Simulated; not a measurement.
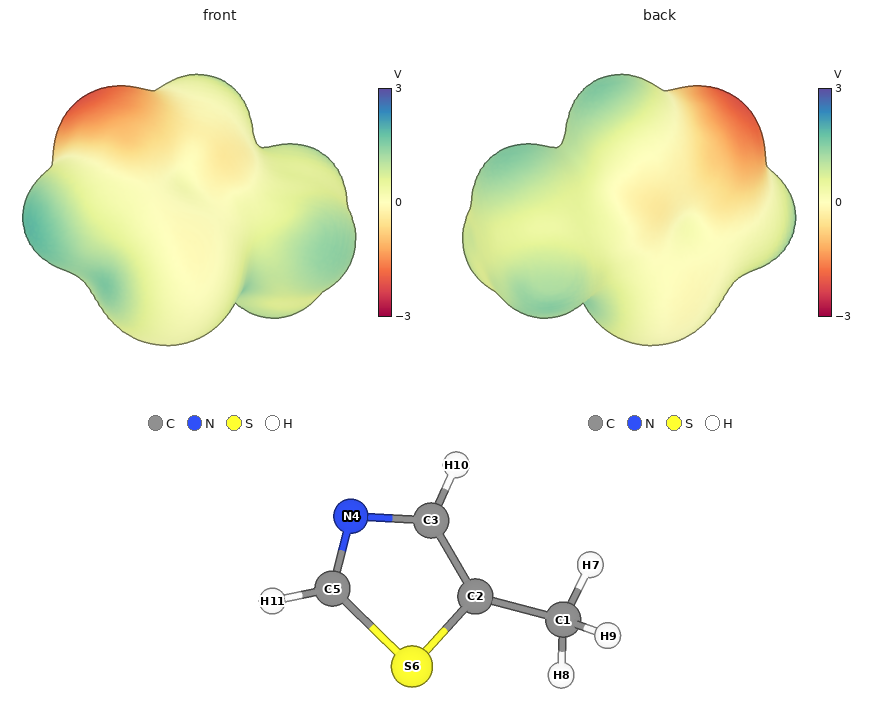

Figure. C4H5NS (SMILES Cc1cncs1). The molecular electrostatic potential painted on the density surface at 0.004 e/bohr³, seen from the front and from behind; red is negative and blue positive. The bare structure is drawn below in the same view.

Geometry: PBE0-D4/def2-TZVP.

These are results of RKS PBE0-D4/def2-TZVPP, not measurements.

```yaml
atoms:
  - { symbol: C, position_ang: [-0.1624, -0.4015, 1.7179] }
  - { symbol: C, position_ang: [-0.1051, -0.0394, 0.2766] }
  - { symbol: C, position_ang: [0.9446, -0.1493, -0.5859] }
  - { symbol: N, position_ang: [0.7300, 0.2590, -1.8694] }
  - { symbol: C, position_ang: [-0.4834, 0.6858, -2.0082] }
  - { symbol: S, position_ang: [-1.4396, 0.6172, -0.5821] }
  - { symbol: H, position_ang: [0.8043, -0.7975, 2.0330] }
  - { symbol: H, position_ang: [-0.9195, -1.1645, 1.9153] }
  - { symbol: H, position_ang: [-0.3928, 0.4634, 2.3452] }
  - { symbol: H, position_ang: [1.9169, -0.5359, -0.3064] }
  - { symbol: H, position_ang: [-0.8930, 1.0627, -2.9360] }
```

### Which sites attract a positive test charge, and which a negative one?

A positive charge is drawn to the negative regions and a negative charge to the positive ones. The most negative region (about −2.1 V) lies over N4, the most positive (about +1.8 V) over H11. N4 is a likely acceptor of a hydrogen bond.

Cost: a run of the PBE0-D4/def2-TZVPP single point behind this (11 atoms in its input) needed 4.1 s of wall time on 4 threads of Arm Neoverse V1. The command was `dft run in.yaml --threads 4 --pin off --events-out ev --progress --plain --max-ram 10444MiB`. The host was shared, and the program was a development build.
